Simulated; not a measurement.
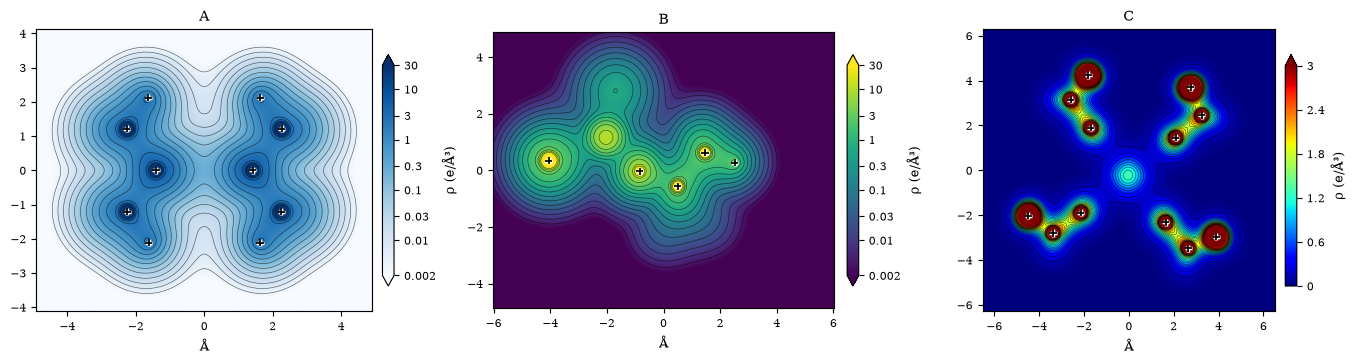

The electron density of 3 systems, each on a plane through atoms (crosses mark nuclei in the plane).

These are results of RKS PBE0-D4/def2-TZVP, not measurements.

System 1: C₄H₉Cl₃OTi, the plane of atoms C3, C4 and H7. Geometry: PBE-D4/def2-SVP.

```xyz
18

Ti    1.3655   -0.1913   -2.1566
O     0.8315    0.0934   -0.5334
C    -0.1795    0.0833    0.5011
C    -1.1070   -1.1051    0.2202
C     0.5583   -0.0721    1.8342
C    -0.9218    1.4197    0.4060
H    -1.8866   -1.1746    1.0048
H    -1.6063   -0.9836   -0.7616
H    -0.5341   -2.0529    0.2061
H     1.1271   -1.0224    1.8573
H    -0.1694   -0.0781    2.6698
H     1.2656    0.7658    1.9906
H    -1.3651    1.5421   -0.6018
H    -0.2303    2.2650    0.5916
H    -1.7345    1.4583    1.1583
Cl    3.2274    0.9212   -2.5332
Cl   -0.2766    0.4944   -3.4571
Cl    1.6357   -2.3630   -2.3964
```

System 2: C₄H₁₂Cl₄Ga₂N₂, the plane of atoms N4, C5 and H14. Geometry: r2SCAN-D4/def2-SVP.

```xyz
24

Ga    0.2692   -0.0468   -1.3944
Cl   -0.9688   -1.2169   -2.7248
Cl    1.9282    1.0501   -2.2412
N    -0.8410    1.1166   -0.2000
C    -0.3936    2.5253   -0.1574
C    -2.2911    1.0481   -0.4809
Ga   -0.2753    0.0420    1.3934
Cl    0.9566    1.2086    2.7327
Cl   -1.9371   -1.0584    2.2297
N     0.8400   -1.1174    0.1998
C     0.4004   -2.5285    0.1588
C     2.2898   -1.0406    0.4804
H    -0.9319    3.0727    0.6343
H     0.6829    2.5818    0.0516
H    -0.5874    3.0166   -1.1255
H    -2.8575    1.5725    0.3068
H    -2.5139    1.5185   -1.4531
H    -2.6283    0.0037   -0.5147
H     0.9407   -3.0736   -0.6331
H     0.5984   -3.0180    1.1270
H    -0.6760   -2.5911   -0.0486
H     2.6216    0.0057    0.5118
H     2.5152   -1.5074    1.4537
H     2.8589   -1.5636   -0.3062
```

System 3: C₈F₁₂Mo₂O₈ (Mo2(O2CCF3)4), the plane of atoms C18, C19 and F22. Geometry: PBE-D4/def2-SVP; core potentials replace the inner electrons of Mo.

```yaml
atoms:
  - { symbol: Mo, position_ang: [0.9818, -0.0291, -0.3914] }
  - { symbol: Mo, position_ang: [-0.9831, 0.1005, 0.3706] }
  - { symbol: O, position_ang: [1.6071, 1.5944, 0.7595] }
  - { symbol: C, position_ang: [0.7257, 2.1350, 1.5065] }
  - { symbol: C, position_ang: [1.1568, 3.2884, 2.4288] }
  - { symbol: F, position_ang: [1.5453, 2.7776, 3.6178] }
  - { symbol: F, position_ang: [2.1848, 3.9644, 1.8967] }
  - { symbol: F, position_ang: [0.1372, 4.1338, 2.6389] }
  - { symbol: O, position_ang: [-0.4832, 1.7323, 1.5693] }
  - { symbol: O, position_ang: [0.5287, 1.2614, -1.9659] }
  - { symbol: C, position_ang: [-0.6657, 1.7074, -2.0101] }
  - { symbol: C, position_ang: [-1.0625, 2.6124, -3.1893] }
  - { symbol: F, position_ang: [-2.0479, 3.4495, -2.8345] }
  - { symbol: F, position_ang: [-0.0105, 3.3276, -3.6132] }
  - { symbol: F, position_ang: [-1.4983, 1.8405, -4.2089] }
  - { symbol: O, position_ang: [-1.5614, 1.3989, -1.1558] }
  - { symbol: O, position_ang: [0.4832, -1.6651, -1.5855] }
  - { symbol: C, position_ang: [-0.7246, -2.0704, -1.5199] }
  - { symbol: C, position_ang: [-1.1201, -3.3177, -2.3291] }
  - { symbol: F, position_ang: [-0.3896, -3.4075, -3.4498] }
  - { symbol: F, position_ang: [-2.4202, -3.2800, -2.6544] }
  - { symbol: F, position_ang: [-0.8950, -4.4177, -1.5780] }
  - { symbol: O, position_ang: [-1.6066, -1.5272, -0.7754] }
  - { symbol: O, position_ang: [1.5607, -1.3261, 1.1368] }
  - { symbol: C, position_ang: [0.6664, -1.6308, 1.9937] }
  - { symbol: C, position_ang: [1.0277, -2.6320, 3.1046] }
  - { symbol: F, position_ang: [2.3365, -2.5751, 3.3886] }
  - { symbol: F, position_ang: [0.3254, -2.3766, 4.2183] }
  - { symbol: F, position_ang: [0.7307, -3.8810, 2.6845] }
  - { symbol: O, position_ang: [-0.5291, -1.1881, 1.9468] }
```

Q: Match each panel to its system.

A: Panel A is system 2, C₄H₁₂Cl₄Ga₂N₂: the plane holds N, C and H. C–N (1.48 Å): the density is about 1.8 e/Å³ at the midpoint. Panel B is system 1, C₄H₉Cl₃OTi: the plane holds O, C, H and Cl. C–O (1.45 Å): ρ is about 1.8 e/Å³ halfway, with its minimum of 1.5 e/Å³ about 0.5 Å from C. Panel C is system 3, C₈F₁₂Mo₂O₈: the plane holds C and F. C–F (1.35 Å): ρ at the midpoint is about 2.3 e/Å³, with its minimum of 1.9 e/Å³ about 0.5 Å from C.

Timing: 3 timed runs behind this (PBE0-D4/def2-TZVP single point; inputs of 18 to 30 atoms) needed 11 to 15 s of wall time each, on one NVIDIA H100 GPU, with 2 threads of AMD EPYC 7R13. Launch command: `dft run in.yaml --threads 2 --pin off --events-out ev --progress --plain --max-ram 32768MiB --backend cuda --devices 0, --max-vram 18GiB`. The hosts and some GPUs were shared, and the program was a development build.
